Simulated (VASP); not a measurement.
Co₃Bi₂

```yaml
crystal:
  lattice:
    - [4.81442, 0.00000, 0.00000]
    - [0.00000, 4.81442, 0.00000]
    - [0.00000, 0.00000, 4.81442]
  atoms:
    - { symbol: Bi, position: [0.50000, 0.50000, 0.50000] }
    - { symbol: Bi, position: [0.00000, 0.00000, 0.00000] }
    - { symbol: Co, position: [0.50000, 0.00000, 0.00000] }
    - { symbol: Co, position: [0.00000, 0.50000, 0.00000] }
    - { symbol: Co, position: [0.00000, 0.00000, 0.50000] }
```

Space group Pm-3m; a generated structure, not necessarily the stable one; spin-polarised.

All numbers below come from Kohn-Sham DFT of a periodic cell, PBE, VASP PAW PBE potentials, recommended (VASP).

In a PAW calculation such maps are meaningful between the atoms, not at the nuclei.

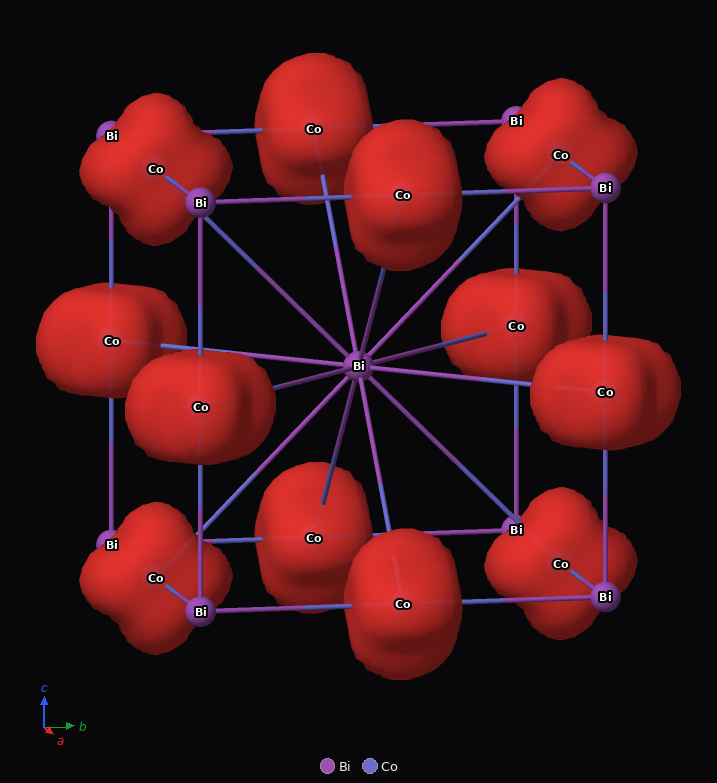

Figure 1. Isosurfaces of the spin density at +0.15 (red) and −0.15 e/Å³ (blue), seen slightly off an axis. Sticks mark near contacts.

Question: Which atoms carry the moments, and with what signs?

Answer: The largest spin moments sit on Co: +1.2 μB (×3) in one cell of 5 atoms, with smaller moments on Bi (up to −0.07 μB): parallel moments (a ferromagnetic arrangement) in this solution. The cell of the calculation (5 atoms) carries 3.3 μB of net spin moment. Only one sign reaches the isovalue.

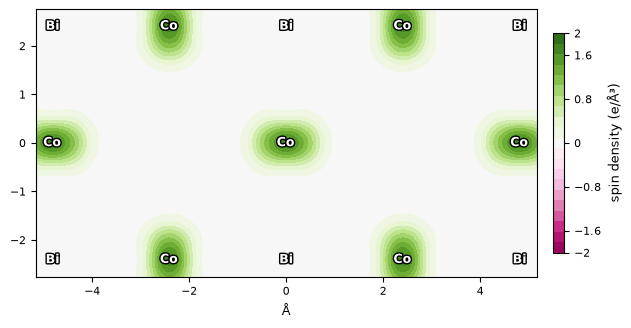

Figure 2. Magnetisation density (up minus down) on the (100) plane of the conventional cell.

Question: Describe what can be read from this map.

Answer: Atoms in the plane: Bi and Co.
The largest spin moments sit on Co: +1.2 μB (×3) in one cell of 5 atoms, with smaller moments on Bi (up to −0.07 μB): parallel moments (a ferromagnetic arrangement) in this solution. The cell of the calculation (5 atoms) carries 3.3 μB of net spin moment.

Time and hardware: the PBE single point behind this (5 atoms in its input) took 87 s of wall time on one MPI rank of AMD EPYC 9R45 (Zen 5). The command was `mpirun -np 1 vasp_std > vasp.out`. The host was shared with other jobs, which can slow a run.
